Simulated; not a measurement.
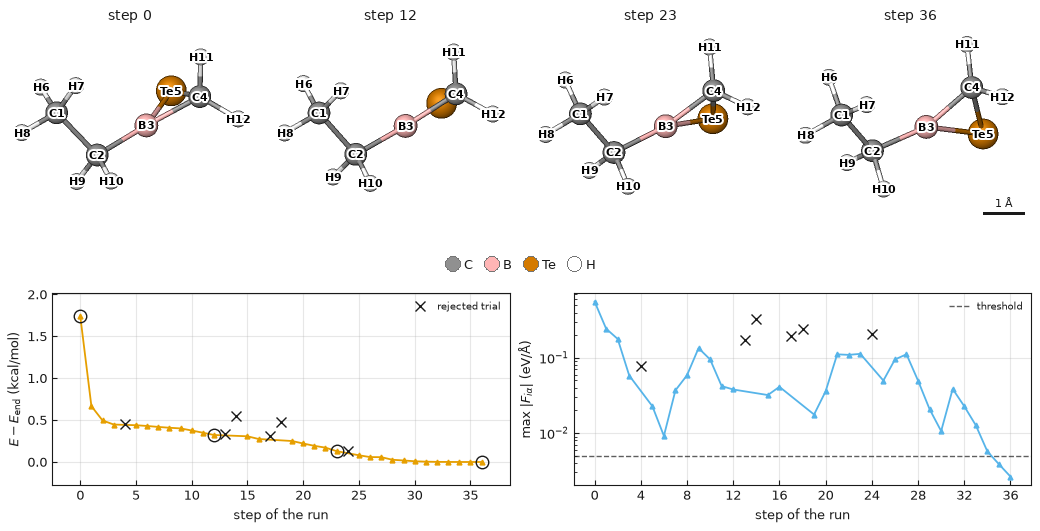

Frames of a relaxation of C3H7BTe, marked on the history of the run. The picture is a ball-and-stick view, seen at a tilt.

The start comes from PBE-D4/def2-SVP.

All numbers below come from an electronic-structure code, RKS PBE0-D4/def2-TZVP.

Input
```yaml
crystal:
  periodic: [false, false, false]
  atoms:
    - {symbol: C, position_ang: [-1.634827, -0.346439, -0.166482]}
    - {symbol: C, position_ang: [-0.252695, -0.667426, -0.784880]}
    - {symbol: B, position_ang: [0.818867, 0.292700, -0.183481]}
    - {symbol: C, position_ang: [1.725438, 0.552661, 1.024887]}
    - {symbol: Te, position_ang: [1.654181, 2.238157, -0.503287]}
    - {symbol: H, position_ang: [-1.952296, 0.687987, -0.407640]}
    - {symbol: H, position_ang: [-1.619070, -0.438255, 0.938822]}
    - {symbol: H, position_ang: [-2.413566, -1.038736, -0.547529]}
    - {symbol: H, position_ang: [-0.306669, -0.569021, -1.888726]}
    - {symbol: H, position_ang: [0.017086, -1.722341, -0.556808]}
    - {symbol: H, position_ang: [1.309557, 0.852641, 2.003676]}
    - {symbol: H, position_ang: [2.731092, 0.102673, 1.105547]}
basis:
  gaussian: {orbitals: def2-TZVP}
hamiltonian: {xc: pbe0, dispersion: d4}
relax: {f_tol: 0.005, max_steps: 150}
```

Command:
```bash
dft run in.yaml --threads 4 --pin off --events-out ev --progress --plain --max-ram 10444MiB
```

Question: Describe the path.

Answer: After 30 accepted moves (36 points after the start) the energy has fallen by 1.74 kcal/mol. Largest force component: 0.56 eV/Å at the start, 0.0026 eV/Å at the end. The line search rejected the trial steps at points 4, 13, 14, 17, 18, 24 of the run, counted from 0. Te5 moves most after the best rigid fit: 1.34 Å. By element the largest moves are Te 1.34 Å, H 0.89 Å, C 0.31 Å, B 0.10 Å. Among the contacts that change: C4–Te5 2.276 → 2.225 Å, B3–Te5 2.141 → 2.120 Å, C1–C2 1.548 → 1.527 Å, C4–H11 1.105 → 1.086 Å. Bond angles that change, for instance: C1–C2–B3 109.4° → 115.1°, B3–C2–H10 109.8° → 104.9°, H9–C2–H10 107.4° → 104.5°. Among other motions, torsion angles change about C2–B3 by about 65°. From step 0 to 12: Te5 moves most (0.40 Å), energy −1.42 kcal/mol. From step 12 to 23: Te5 moves most (0.47 Å), energy −0.19 kcal/mol. From step 23 to 36: Te5 moves most (0.46 Å), energy −0.13 kcal/mol.

```csv
step,"E − E(0), kcal/mol","largest force component, eV/Å",note
0,0.00,0.5591,
1,-1.07,0.2439,
2,-1.25,0.1782,
3,-1.29,0.0581,
4,-1.29,0.0790,rejected
5,-1.30,0.0228,
6,-1.31,0.0092,
7,-1.32,0.0370,
8,-1.33,0.0587,
9,-1.34,0.1346,
10,-1.36,0.0952,
11,-1.39,0.0421,
13,-1.40,0.1706,rejected
14,-1.19,0.3288,rejected
15,-1.43,0.0320,
17,-1.43,0.1958,rejected
18,-1.26,0.2412,rejected
20,-1.52,0.0359,
21,-1.55,0.1113,
22,-1.57,0.1095,
24,-1.61,0.2083,rejected
25,-1.66,0.0499,
26,-1.68,0.0951,
28,-1.71,0.0498,
29,-1.72,0.0208,
31,-1.74,0.0386,
32,-1.74,0.0227,
33,-1.74,0.0127,
35,-1.74,0.0039,
36,-1.74,0.0026,
```

Cost: the PBE0-D4/def2-TZVP relaxation behind this (12 atoms in its input) took 2.4 min of wall time on 4 threads of Arm Neoverse V2. The host was shared, so the time is rough. The program was a development build.
